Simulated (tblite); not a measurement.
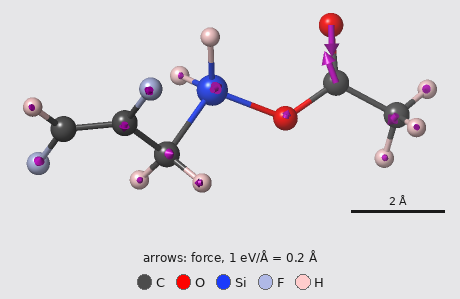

Starting geometry of C5H8F2O2Si with the computed forces as purple arrows. The picture is a ball-and-stick view, seen at a tilt.

These are results of GFN2-xTB geometry optimisation, gas phase (tblite 0.8.0), not measurements. 

Is this structure relaxed? If not, where do the atoms go?

It isn't relaxed: the largest force vector, on a C atom, is 3.70 eV/Å. The final displacements have little in common with the starting forces (cosine between the two patterns 0.13). The largest moves after the best rigid fit, 0.76 Å, are those of H atoms. By element the largest moves are H 0.76 Å, F 0.65 Å, C 0.48 Å, Si 0.46 Å, O 0.44 Å. Among the contacts that change: O–Si 1.724 → 1.661 Å, C–O 1.252 → 1.200 Å, C–O 1.367 → 1.332 Å, C–Si 1.876 → 1.910 Å. Among the angles between lasting bonds that change: C–C–C 120.8° → 128.4°, C–O–Si 125.1° → 118.8°, O–Si–C 107.3° → 101.1°. Among other motions, groups turn about C–Si by about 35°, C–C by about 20°. Over 136 geometry steps the energy falls by 61.9 kJ/mol.

The GFN2-xTB geometry optimisation behind this (18 atoms in its input) took 6.6 s of wall time on one thread of Intel Xeon at 2.5 GHz, with a peak memory of 0.18 GiB. The host was shared, so the time is rough.
